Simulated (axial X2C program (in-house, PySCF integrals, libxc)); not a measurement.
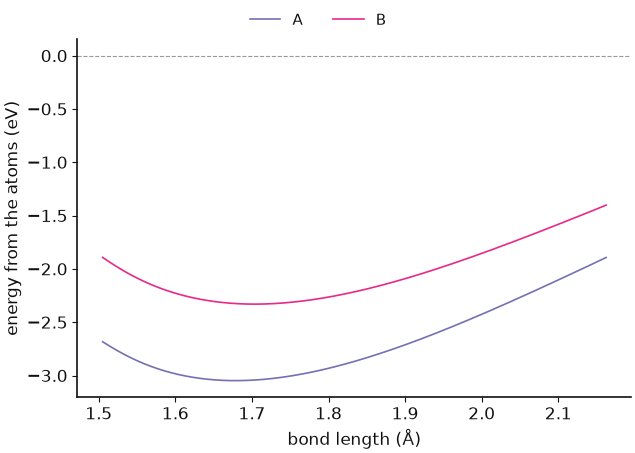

Energy from the atoms of AtH without and with spin-orbit coupling, each for the lowest determinant of its search; each curve counts from its own atoms. Two-component run: Diatomic molecule, all-electron two-component X2C with atomic mean field, collinear spin, one determinant with the occupation by ω held, energies from the lowest atomic determinants, closed shells restricted. Computed with an in-house axial X2C program; basis dyall-v3z; with the Gaunt term; method MP2; correlated electrons 18; virtual cutoff 25 Eh; Ω = 0. The other run uses one-electron spin-free X2C with complex orbitals, without the two-electron relativistic terms, so the difference isn't spin-orbit coupling alone; closed shells. Splines pass through the computed points.

Question: The curves are spin-free and two-component. Which is which?

Answer: A: spin-free (−2.68 eV at 1.51 Å); B: two-component (−1.89 eV at 1.51 Å).

Of two timed runs behind this (inputs of 2 atoms), the shorter took 2.8 s of wall time and the longer 4.3 s, on one thread (processor not recorded).
